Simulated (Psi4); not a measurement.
# C7H8OSi (SMILES C1=C[C@H]2C=C[Si@H](C=C2)O1) at PBE/def2-TZVP (density fitting, sweep point 3)

Aim: the vertical ionisation energy of C7H8OSi at PBE/def2-TZVP (density fitting, sweep point 3), from 2 runs. 

Program for the calculation: Psi4 1.11.

5 further runs of the same task are left out: 5 set aside as unsound or not needed.

**1. The structure to begin with**

C7H8OSi: 17 atoms, total charge 0, spin state singlet. As SMILES, `C1=C[C@H]2C=C[Si@H](C=C2)O1`. The coordinates come from a GFN2-xTB relaxation.

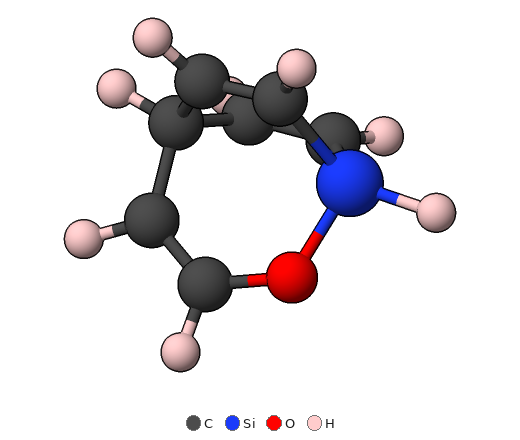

The structure, seen from a chosen angle (carbon dark grey, silicon blue, oxygen red, hydrogen pink).

**2. A single-point energy at PBE/def2-TZVP (density fitting, sweep point 3)**

File calc.dat:

```
memory 3300 mb

molecule mol {
  0 1
  C     -0.712480    -1.787710     0.000000
  C     -1.463190    -0.692980     0.000000
  C     -0.974110     0.746540     0.000000
  C     -0.182880     0.993460     1.262520
  C      1.043590     0.513140     1.431360
  Si     1.636060    -0.553320     0.000000
  C      1.043590     0.513140    -1.431360
  C     -0.182880     0.993460    -1.262520
  O      0.632490    -1.869280     0.000000
  H     -1.174010    -2.769640     0.000000
  H     -2.533590    -0.830010     0.000000
  H     -1.852770     1.397450     0.000000
  H     -0.688340     1.569390     2.028920
  H      1.581610     0.700160     2.348370
  H      2.933610    -1.193370     0.000000
  H      1.581610     0.700160    -2.348370
  H     -0.688340     1.569390    -2.028920
  units angstrom
  symmetry c1
}

set basis def2-TZVP
set puream true
set scf_type df
set dft_radial_points 35
set dft_spherical_points 110

e_tot, wfn = energy('pbe', return_wfn=True)
print_variables()
```

Launch:

```bash
$ psi4 -i calc.dat -o calc.out -n 1
```

calc.out:

```text
[...]
  Running in c1 symmetry.
[...]
  Nuclear repulsion =  520.892739533464123
[...]
  Multiplicity = 1
[...]
  Nalpha       = 36
  Nbeta        = 36
[...]
    Number of basis functions: 333
[...]
   @DF-RKS iter   1:  -634.76553536101164    7.39740e-01   4.26207e-03 DIIS/ADIIS
[...]
   @DF-RKS iter  11:  -635.79786743904867   -1.29293e-07   3.89602e-07 DIIS
[...]
    Orbital Energies [Eh]
    ---------------------
    Doubly Occupied:
       1A    -65.408911     2A    -18.765315     3A     -9.929556
       4A     -9.903894     5A     -9.894292     6A     -9.894286
       7A     -9.877777     8A     -9.867308     9A     -9.867308
      10A     -5.055082    11A     -3.467012    12A     -3.464072
      13A     -3.463737    14A     -0.956181    15A     -0.767701
      16A     -0.685661    17A     -0.682112    18A     -0.615062
      19A     -0.561101    20A     -0.512010    21A     -0.478698
      22A     -0.461927    23A     -0.451790    24A     -0.414077
      25A     -0.400297    26A     -0.378845    27A     -0.367281
      28A     -0.360976    29A     -0.339083    30A     -0.326588
      31A     -0.303898    32A     -0.274499    33A     -0.266556
      34A     -0.241584    35A     -0.231466    36A     -0.191498
[...]
  @DF-RKS Final Energy:  -635.79786743904867
   => Energetics <=
    Nuclear Repulsion Energy =            520.8927395334641233
    One-Electron Energy =               -1905.1820131172885340
    Two-Electron Energy =                 818.5362631591945046
    DFT Exchange-Correlation Energy =     -70.0448570144186391
    Empirical Dispersion Energy =           0.0000000000000000
    VV10 Nonlocal Energy =                  0.0000000000000000
    Total Energy =                       -635.7978674390486731
[...]
 Multipole Moments:
 ------------------------------------------------------------------------------------
     Multipole            Electronic (a.u.)      Nuclear  (a.u.)        Total (a.u.)
 ------------------------------------------------------------------------------------
 L = 1.  Multiply by 2.5417464519 to convert [e a0] to [Debye]
 Dipole X            :          2.6063956           -2.8459419           -0.2395464
 Dipole Y            :         -2.2457662            2.6487143            0.4029481
 Dipole Z            :          0.0000000            0.0000000            0.0000000
 Magnitude           :                                                    0.4687746
[...]
```

It took 31 s on 1 thread of Intel Xeon Platinum 8259CL at 2.50GHz (Skylake/Cascade Lake), shared host; peak memory 1.5 GiB.

**3. The doublet cation at the same level**

Changes to calc.dat since step 2:

```diff
@@ -1,5 +1,5 @@
-memory 3300 mb
+memory 3300 MB
 
-molecule mol {
-  0 1
+molecule {
+  1 2
   C     -0.712480    -1.787710     0.000000
@@ -25,9 +25,12 @@
 
-set basis def2-TZVP
-set puream true
-set scf_type df
-set dft_radial_points 35
-set dft_spherical_points 110
+set {
+  reference            uks
+  puream               true
+  scf_type             df
+  dft_radial_points    35
+  dft_spherical_points 110
+  maxiter              100
+}
 
-e_tot, wfn = energy('pbe', return_wfn=True)
+E = energy("pbe/def2-TZVP")
 print_variables()
```

Launch:

```bash
$ psi4 -n 1 calc.dat calc.out
```

calc.out:

```text
[...]
  Running in c1 symmetry.
[...]
  Nuclear repulsion =  520.892739533464123
[...]
  Multiplicity = 2
[...]
  Nalpha       = 36
  Nbeta        = 35
[...]
    Number of basis functions: 333
[...]
   @DF-UKS iter   1:  -634.72260373455879    7.82671e-01   3.73095e-03 DIIS/ADIIS
[...]
   @DF-UKS iter  12:  -635.50718930710389   -7.89518e-07   9.09283e-07 DIIS
[...]
   @S^2 Observed:                7.520602852E-01
[...]
    Orbital Energies [Eh]
    ---------------------
    Alpha Occupied:
       1A    -65.599119     2A    -18.992115     3A    -10.159875
       4A    -10.114255     5A    -10.098894     6A    -10.084426
       7A    -10.084419     8A    -10.062411     9A    -10.062410
      10A     -5.246131    11A     -3.658519    12A     -3.655607
      13A     -3.653689    14A     -1.176372    15A     -0.968511
      16A     -0.903759    17A     -0.871738    18A     -0.814040
      19A     -0.767245    20A     -0.699163    21A     -0.675415
      22A     -0.661488    23A     -0.649302    24A     -0.610592
      25A     -0.600422    26A     -0.572983    27A     -0.564676
      28A     -0.548149    29A     -0.543098    30A     -0.520169
      31A     -0.492375    32A     -0.470788    33A     -0.467883
      34A     -0.434412    35A     -0.421461    36A     -0.408789
[...]
  @DF-UKS Final Energy:  -635.50718930710389
   => Energetics <=
    Nuclear Repulsion Energy =            520.8927395334641233
    One-Electron Energy =               -1890.9852648590976969
    Two-Electron Energy =                 804.3142645567490945
    DFT Exchange-Correlation Energy =     -69.7289285382192929
    Empirical Dispersion Energy =           0.0000000000000000
    VV10 Nonlocal Energy =                  0.0000000000000000
    Total Energy =                       -635.5071893071038858
[...]
 Multipole Moments:
 ------------------------------------------------------------------------------------
     Multipole            Electronic (a.u.)      Nuclear  (a.u.)        Total (a.u.)
 ------------------------------------------------------------------------------------
 L = 1.  Multiply by 2.5417464519 to convert [e a0] to [Debye]
 Dipole X            :          2.0371582           -2.8459419           -0.8087837
 Dipole Y            :         -2.4104656            2.6487143            0.2382486
 Dipole Z            :         -0.0000000            0.0000000           -0.0000000
 Magnitude           :                                                    0.8431450
[...]
```

It took 47 s on 1 thread of Intel Xeon Platinum 8259CL at 2.50GHz (Skylake/Cascade Lake), shared host; peak memory 1.5 GiB.

**4. What came out**

Level: PBE/def2-TZVP (density fitting, sweep point 3).

| quantity | value |
| --- | --- |
| singlet C7H8OSi: total energy | -635.79787 Eh |
| singlet C7H8OSi: dipole moment | 1.19 D |
| singlet C7H8OSi: HOMO energy | -5.21 eV |
| singlet C7H8OSi: LUMO energy | -1.91 eV |
| singlet C7H8OSi: HOMO–LUMO gap | 3.31 eV |
| doublet cation: total energy | -635.50719 Eh |
| doublet cation: HOMO energy (highest over α and β) | -11.12 eV |
| doublet cation: LUMO energy (lowest over α and β) | -10.58 eV |
| doublet cation: ⟨S²⟩ | 0.752 |
| vertical ionisation energy (to the doublet cation) | 7.910 eV |

In words: The vertical ionisation energy comes to 7.91 eV (763 kJ/mol). The negative HOMO energy of the first species, 5.21 eV, lies 2.70 eV below that difference.
